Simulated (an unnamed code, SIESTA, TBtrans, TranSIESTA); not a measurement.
# 2 layers of Pd in Pt(100), on the host's in-plane sites: electron transport, part 3 of 4

A study of how the conductance of 2 layers of Pd in Pt(100), on the host's in-plane sites changes with the level of theory. The current runs along the third cell vector; the first and last atoms are layers of the leads.

SIESTA 5.4.2, TranSIESTA 5.4.2, TBtrans 5.4.2 and the unnamed code; PBE, numerical atomic orbitals (DZP), PseudoDojo norm-conserving files converted to PSML; other levels are named step by step (the session's first sound run).

So far, transmission at the Fermi level: step 4 (transmission at zero bias, case PBE, DZP) 1.67; step 5 (unnamed code, PBE, case plane waves) 1.69. Also open channels of the lead: step 4 2.13.

In doubt: a PseudoDojo file used here is known to give poor structures and forces, which bears on pressures, cells, forces and phonons.

**7. T(E) at 0 V, case two zetas on s and p semicore shells**

This step: PBE, numerical atomic orbitals (DZP), PseudoDojo norm-conserving files converted to PSML; open system by non-equilibrium Green functions (TBtrans 5.4.2).

Input file TBT.fdf:

```
TS.Voltage 0 eV
%block TBT.k
  18 0 0 0.0
  0 18 0 0.0
  0 0 1 0.0
%endblock TBT.k
%block TBT.Contour.line
  from -1.02 eV to 1.02 eV
  delta 0.04 eV
  method mid-rule
%endblock TBT.Contour.line
TBT.T.Bulk true
TBT.DOS.Gf true
TBT.T.Eig 0
TBT.Elecs.Eta 0.0001 eV
%include DEV.fdf
```

Run with:

```console
$ OMP_NUM_THREADS=1 mpirun -n 4 tbtrans TBT.fdf > semicore.tbt0.out
```

What it wrote:

```text
[set-up: chosen lines alone; mixer, timer, moment and ruler lines and repeats of a warning are left out throughout]
                           *  WELCOME TO TBtrans  *
reinit: Reading from file TBT.fdf
reinit: System Label: DEV
tbt: Number of transport k-points = 164
tbt: Electronic temperature (reference)             =  300.0000 K
tbt: No applied bias
tbt:           >> Electrodes <<
tbt: >> Left
tbt:   Chemical shift                               =    0.000000 eV
tbt:   Electronic temperature                       =  300.000000 K
[...]
tbt:   Electronic temperature                       =  300.000000 K
tbt:   Electrode self-energy imaginary Eta          =  0.1000E-03 eV
ts:              >> TBtrans contour <<
 Left principal cell is perfect!
 Right principal cell is perfect!
Region (6): [A]-device
  [ 5 -- 10 ]
  [ 1 -- 4 ]
  [ 5 -- 8 ]
  [ 11 -- 14 ]
  [ 7 -- 10 ]
Region (3): [TRI] device region
tbt: Estimated file size of DEV.TBT.nc: 10.380 MB
[...]
Currents (ensure entire Fermi function window):
Left -> Right, V [V] / I [A]:  0.00000     V /  0.00000     A
Left -> Right, V [V] / P [W]:  0.00000     V /  0.00000     W
```

One spin. Table of transmission by energy, zero at the Fermi level:

```csv
energy (eV),transmission
-1.000,1.75
-0.880,1.75
-0.760,1.76
-0.640,1.80
-0.520,2.02
-0.400,2.11
-0.280,2.10
-0.160,2.22
-0.040,1.87
0.000,1.71
0.040,1.55
0.160,1.19
0.280,0.901
0.400,0.801
0.520,0.720
0.640,0.720
0.760,0.728
0.880,0.744
1.000,0.760
```

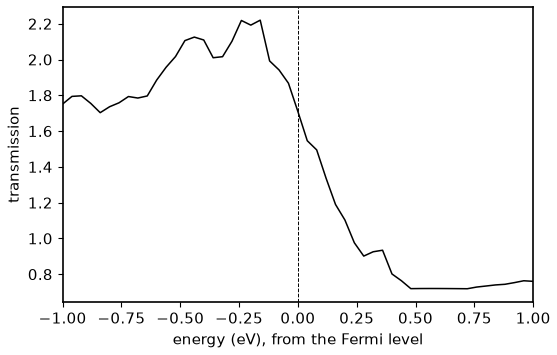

Transmission against energy.

The conductance is 1.71 G0, 1.6 % over that of the case PBE, DZP. Per area that is a resistance of 6.0e-4 Ω µm², or 0.123 fΩ m² once the contact resistance of the lead's 2.152 channels (thermal mean) is taken off.

**8. Self-consistent junction, 0 V, case energy shift 0.02 Ry**

This step: PBE, numerical atomic orbitals (DZP), PseudoDojo norm-conserving files converted to PSML; open system by non-equilibrium Green functions (TranSIESTA 5.4.2).

Changed here: energy shift 0.02 Ry. The energy shift sets how far the orbitals reach: a smaller one gives longer tails, which matter for tunnelling. The electrode was run again at this level first.

Input file DEV.fdf:

```
SystemLabel DEV
NumberOfAtoms 14
NumberOfSpecies 2
%block ChemicalSpeciesLabel
  1 78 Pt
  2 46 Pd
%endblock ChemicalSpeciesLabel
LatticeConstant 1.0 Ang
%block LatticeVectors
  2.807214 0.000000 0.000000
  0.000000 2.807214 0.000000
  0.000000 0.000000 27.700678
%endblock LatticeVectors
AtomicCoordinatesFormat Ang
%block AtomicCoordinatesAndAtomicSpecies
  0.000000 0.000000 0.992500 1
  1.403607 1.403607 2.977500 1
  0.000000 0.000000 4.962500 1
  1.403607 1.403607 6.947500 1
  0.000000 0.000000 8.932500 1
  1.403607 1.403607 10.917500 1
  0.000000 0.000000 12.880170 2
  1.403607 1.403607 14.820509 2
  0.000000 0.000000 16.783178 1
  1.403607 1.403607 18.768178 1
  0.000000 0.000000 20.753178 1
  1.403607 1.403607 22.738178 1
  0.000000 0.000000 24.723178 1
  1.403607 1.403607 26.708178 1
%endblock AtomicCoordinatesAndAtomicSpecies
XC.Functional GGA
XC.Authors PBE
PAO.BasisSize DZP
PAO.EnergyShift 0.02 Ry
PAO.SplitNorm 0.15
Mesh.Cutoff 300 Ry
ElectronicTemperature 300 K
Spin non-polarized
MaxSCFIterations 200
SCF.MustConverge true
SCF.DM.Tolerance 0.002
SCF.H.Tolerance 0.03 eV
TS.SCF.DM.Tolerance 0.0001
TS.SCF.H.Tolerance 2.205e-04 Ry
SCF.Mixer.Method Pulay
SCF.Mixer.Weight 0.05
SCF.Mixer.History 10
WriteMullikenPop 1
%block kgrid.MonkhorstPack
  10 0 0 0.0
  0 10 0 0.0
  0 0 2 0.0
%endblock kgrid.MonkhorstPack
%block TS.Elecs
  Left
  Right
%endblock TS.Elecs
%block TS.Elec.Left
  HS ELEC.TSHS
  DM-init bulk
  chemical-potential Left
  semi-inf-direction -A3
  electrode-position 1
  bulk true
  Eta 0.0001 eV
  Out-of-core true
  tbt.Out-of-core false
%endblock TS.Elec.Left
%block TS.Elec.Right
  HS ELEC.TSHS
  DM-init bulk
  chemical-potential Right
  semi-inf-direction +A3
  electrode-position end -1
  bulk true
  Eta 0.0001 eV
  Out-of-core true
  tbt.Out-of-core false
%endblock TS.Elec.Right
%block TS.ChemPots
  Left
  Right
%endblock TS.ChemPots
%block TS.ChemPot.Left
  mu V/2
  contour.eq
    begin
      C-Left
      T-Left
    end
%endblock TS.ChemPot.Left
%block TS.Contour.C-Left
  part circle
  from -120.0 eV + V/2 to -10 kT + V/2
  points 40
  method g-legendre
%endblock TS.Contour.C-Left
%block TS.Contour.T-Left
  part tail
  from prev to inf
  points 10
  method g-fermi
%endblock TS.Contour.T-Left
%block TS.ChemPot.Right
  mu -V/2
  contour.eq
    begin
      C-Right
      T-Right
    end
%endblock TS.ChemPot.Right
%block TS.Contour.C-Right
  part circle
  from -120.0 eV - V/2 to -10 kT - V/2
  points 40
  method g-legendre
%endblock TS.Contour.C-Right
%block TS.Contour.T-Right
  part tail
  from prev to inf
  points 10
  method g-fermi
%endblock TS.Contour.T-Right
TS.Elecs.Neglect.Principal true
TS.Contours.Eq.Pole 2.5 eV
%block TS.Contours.nEq
  neq
%endblock TS.Contours.nEq
%block TS.Contour.nEq.neq
  part line
  from -|V|/2 - 5 kT to |V|/2 + 5 kT
  delta 0.02 eV
  method mid-rule
%endblock TS.Contour.nEq.neq
Diag.ParallelOverK true
SaveElectrostaticPotential true
DM.UseSaveDM true
SolutionMethod transiesta
TS.Voltage 0 eV
TS.SCF.dQ.Converge false
TS.Contours.nEq.Eta 0.005 eV
```

Run with:

```console
$ OMP_NUM_THREADS=1 mpirun -n 4 siesta DEV.fdf > short.scf0.out
```

What it wrote:

```text
[...]
initatomlists: Number of atoms, orbitals, and projectors:     14   266   420
siesta: k-grid: Number of k-points = 116
ts: Voltage                                         =    0.0000 Volts
Attempting to read DM, EDM from TSDE file... Failed...
Attempting to read DM from file... Failed...
InitMesh: MESH = 30 x 30 x 300 = 270000
[...]
iscf     Eharris(eV)        E_KS(eV)     FreeEng(eV)     dDmax    Ef(eV) dHmax(eV)
[...]
ts-scf:   11   -59805.418705   -59805.418664   -59805.418664  0.000013 -1.770939  0.015221
[...]
ts-scf:   13   -59805.414350   -59805.416202   -59805.416202  0.000119 -1.770939  0.000667
ts-q:   107.262    71.266     0.736    71.266     0.736  0.293E-03
ts-scf:   14   -59805.416200   -59805.416199   -59805.416199  0.000001 -1.770939  0.000266
[...]
SCF Convergence by DM+H criterion
max |DM_out - DM_in|         :     0.0000013130
max |H_out - H_in|      (eV) :     0.0002664634
     Q(TS) - Q(dev)          :     0.0002925825
SCF cycle converged after 14 iterations
Total charge                  [Q]  :    252.00029
Excess charge                [dQ]  :  2.92582E-04
siesta:         Total =  -49988.659003
siesta:         Fermi =      -1.770939
Job completed
```

The open region is not held to a fixed charge; it ends 2.9e-4 electron over neutrality, which is small.

**9. T(E) at 0 V, case energy shift 0.02 Ry**

This step: PBE, numerical atomic orbitals (DZP), PseudoDojo norm-conserving files converted to PSML; open system by non-equilibrium Green functions (TBtrans 5.4.2).

TBT.fdf is that of step 7.

Run with:

```console
$ OMP_NUM_THREADS=1 mpirun -n 4 tbtrans TBT.fdf > short.tbt0.out
```

What it wrote:

```text
[set-up: chosen lines alone; mixer, timer, moment and ruler lines and repeats of a warning are left out throughout]
                           *  WELCOME TO TBtrans  *
reinit: Reading from file TBT.fdf
reinit: System Label: DEV
tbt: Number of transport k-points = 164
tbt: Electronic temperature (reference)             =  300.0000 K
tbt: No applied bias
tbt:           >> Electrodes <<
tbt: >> Left
tbt:   Chemical shift                               =    0.000000 eV
tbt:   Electronic temperature                       =  300.000000 K
[...]
tbt:   Chemical shift                               =    0.000000 eV
tbt:   Electronic temperature                       =  300.000000 K
tbt:   Electrode self-energy imaginary Eta          =  0.1000E-03 eV
ts:              >> TBtrans contour <<
 Left principal cell is perfect!
 Right principal cell is perfect!
Region (6): [A]-device
  [ 5 -- 10 ]
  [ 1 -- 4 ]
  [ 5 -- 8 ]
  [ 11 -- 14 ]
  [ 7 -- 10 ]
Region (3): [TRI] device region
tbt: Estimated file size of DEV.TBT.nc: 8.592 MB
[...]
Currents (ensure entire Fermi function window):
Left -> Right, V [V] / I [A]:  0.00000     V /  0.00000     A
Left -> Right, V [V] / P [W]:  0.00000     V /  0.00000     W
```

One spin. The transmission by energy, zero at the Fermi level:

```csv
energy (eV),transmission
-1.000,1.74
-0.800,1.73
-0.600,1.84
-0.400,2.12
-0.240,2.21
-0.200,2.17
0.000,1.67
0.200,1.12
0.400,0.794
0.600,0.723
0.800,0.735
1.000,0.772
```

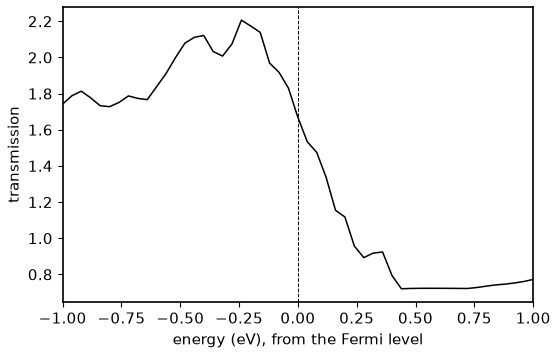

Transmission against energy.

The conductance is 1.68 G0, within 0.5 % of that of the case PBE, DZP. By hand: Mott's formula S = −(π²k²T/3e) d ln T/dE has the factor 7.33 µV/K × eV at 300 K; T(−0.05 eV) = 1.852 and T(+0.05 eV) = 1.519 give a slope of -1.98 per eV and S ≈ 14.5 µV/K, against 13.2 from the full integral. Per area that is a resistance of 6.1e-4 Ω µm², or 0.126 fΩ m² once the contact resistance of the lead's 2.116 channels (thermal mean) is taken off.

**10. The junction at zero bias, case basis SZ**

This step: PBE, numerical atomic orbitals (SZ), PseudoDojo norm-conserving files converted to PSML; open system by non-equilibrium Green functions (TranSIESTA 5.4.2).

Changed here: basis SZ. A smaller basis is cheaper as a rule and a larger one more complete; the conductance shows what that is worth. The electrode was run again at this level first.

Changes to DEV.fdf since step 8:

```diff
@@ -32,4 +32,4 @@
 XC.Authors PBE
-PAO.BasisSize DZP
-PAO.EnergyShift 0.02 Ry
+PAO.BasisSize SZ
+PAO.EnergyShift 0.01 Ry
 PAO.SplitNorm 0.15
```

Run with:

```console
$ OMP_NUM_THREADS=1 mpirun -n 4 siesta DEV.fdf > sz.scf0.out
```

What it wrote:

```text
[...]
initatomlists: Number of atoms, orbitals, and projectors:     14   140   420
siesta: k-grid: Number of k-points = 116
ts: Voltage                                         =    0.0000 Volts
Attempting to read DM, EDM from TSDE file... Failed...
Attempting to read DM from file... Failed...
InitMesh: MESH = 30 x 30 x 300 = 270000
[...]
iscf     Eharris(eV)        E_KS(eV)     FreeEng(eV)     dDmax    Ef(eV) dHmax(eV)
[...]
ts-scf:   12   -60166.479874   -60166.479911   -60166.479911  0.000036  0.159709  0.008499
[...]
ts-scf:   14   -60166.480841   -60166.480450   -60166.480450  0.000092  0.159709  0.003340
ts-q:   107.830    71.841     0.164    71.841     0.164 -0.142E-02
ts-scf:   15   -60166.481018   -60166.480745   -60166.480745  0.000081  0.159709  0.001465
[...]
SCF Convergence by DM+H criterion
max |DM_out - DM_in|         :     0.0000806545
max |H_out - H_in|      (eV) :     0.0014652750
     Q(TS) - Q(dev)          :    -0.0014223274
SCF cycle converged after 15 iterations
Total charge                  [Q]  :    251.99858
Excess charge                [dQ]  : -1.42233E-03
siesta:         Total =  -49954.978363
siesta:         Fermi =       0.159709
Job completed
```

The open region is not held to a fixed charge; it ends 0.0014 electron under neutrality, which is small.

**11. Transmission at zero bias, case basis SZ**

This step: PBE, numerical atomic orbitals (SZ), PseudoDojo norm-conserving files converted to PSML; open system by non-equilibrium Green functions (TBtrans 5.4.2).

TBT.fdf is that of step 9.

Run with:

```console
$ OMP_NUM_THREADS=1 mpirun -n 4 tbtrans TBT.fdf > sz.tbt0.out
```

What it wrote:

```text
[set-up: chosen lines alone; mixer, timer, moment and ruler lines and repeats of a warning are left out throughout]
                           *  WELCOME TO TBtrans  *
reinit: Reading from file TBT.fdf
reinit: System Label: DEV
tbt: Number of transport k-points = 164
tbt: Electronic temperature (reference)             =  300.0000 K
tbt: No applied bias
tbt:           >> Electrodes <<
tbt: >> Left
tbt:   Chemical shift                               =    0.000000 eV
tbt:   Electronic temperature                       =  300.000000 K
[...]
tbt:   Chemical shift                               =    0.000000 eV
tbt:   Electronic temperature                       =  300.000000 K
tbt:   Electrode self-energy imaginary Eta          =  0.1000E-03 eV
ts:              >> TBtrans contour <<
 Left principal cell is perfect!
 Right principal cell is perfect!
Region (6): [A]-device
  [ 5 -- 10 ]
  [ 1 -- 4 ]
  [ 5 -- 8 ]
  [ 11 -- 14 ]
  [ 7 -- 10 ]
Region (3): [TRI] device region
tbt: Estimated file size of DEV.TBT.nc: 4.572 MB
[...]
Currents (ensure entire Fermi function window):
Left -> Right, V [V] / I [A]:  0.00000     V /  0.00000     A
Left -> Right, V [V] / P [W]:  0.00000     V /  0.00000     W
```

One spin. The transmission by energy, zero at the Fermi level:

```csv
energy (eV),transmission
-1.000,2.16
-0.880,2.09
-0.760,2.15
-0.640,2.24
-0.520,2.33
-0.400,2.28
-0.280,2.32
-0.160,2.03
-0.040,1.61
0.000,1.52
0.040,1.35
0.160,1.10
0.280,0.927
0.400,0.856
0.520,0.664
0.640,0.667
0.760,0.668
0.880,0.668
1.000,0.668
```

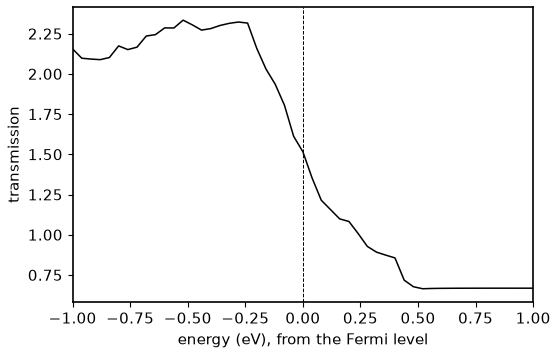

Transmission against energy.

The conductance is 1.50 G0, 11 % under that of the case PBE, DZP. Per area that is a resistance of 6.8e-4 Ω µm², or 0.128 fΩ m² once the contact resistance of the lead's 1.850 channels (thermal mean) is taken off.

**12. The junction at zero bias, case basis DZ**

This step: PBE, numerical atomic orbitals (DZ), PseudoDojo norm-conserving files converted to PSML; open system by non-equilibrium Green functions (TranSIESTA 5.4.2).

Changed here: basis DZ. A smaller basis is cheaper as a rule and a larger one more complete; the conductance shows what that is worth. The electrode was run again at this level first.

Changes to DEV.fdf since step 10:

```diff
@@ -32,3 +32,3 @@
 XC.Authors PBE
-PAO.BasisSize SZ
+PAO.BasisSize DZ
 PAO.EnergyShift 0.01 Ry
```

Run with:

```console
$ OMP_NUM_THREADS=1 mpirun -n 4 siesta DEV.fdf > dz.scf0.out
```

What it wrote:

```text
[...]
initatomlists: Number of atoms, orbitals, and projectors:     14   224   420
siesta: k-grid: Number of k-points = 116
ts: Voltage                                         =    0.0000 Volts
Attempting to read DM, EDM from TSDE file... Failed...
Attempting to read DM from file... Failed...
InitMesh: MESH = 30 x 30 x 300 = 270000
[...]
iscf     Eharris(eV)        E_KS(eV)     FreeEng(eV)     dDmax    Ef(eV) dHmax(eV)
[...]
ts-scf:   11   -59874.772706   -59874.773007   -59874.773007  0.000254 -2.245287  0.024866
[...]
ts-scf:   13   -59874.762676   -59874.773272   -59874.773272  0.000349 -2.245287  0.003549
ts-q:   108.206    72.234    -0.219    72.234    -0.219  0.281E-02
ts-scf:   14   -59874.774066   -59874.773670   -59874.773670  0.000018 -2.245287  0.000204
[...]
SCF Convergence by DM+H criterion
max |DM_out - DM_in|         :     0.0000182238
max |H_out - H_in|      (eV) :     0.0002041433
     Q(TS) - Q(dev)          :     0.0028050216
SCF cycle converged after 14 iterations
Total charge                  [Q]  :    252.00281
Excess charge                [dQ]  :  2.80502E-03
siesta:         Total =  -49987.722680
siesta:         Fermi =      -2.245287
Job completed
```

The open region is not held to a fixed charge; it ends 0.0028 electron over neutrality, which is small.

[end of part 3 of 4]

[Logs are printed without paths, hosts, clocks, repeated set-up lines and the standing remarks that a program may print on its own settings, such as how far it seeks lower states.]

[Hosts, paths, dates, database ids (printed as entryN), source tags and the programs' standing remarks are cut or masked in the printed files.]

[The hand estimate by Mott's formula is printed only where it lies within 25 % of the full integral.]
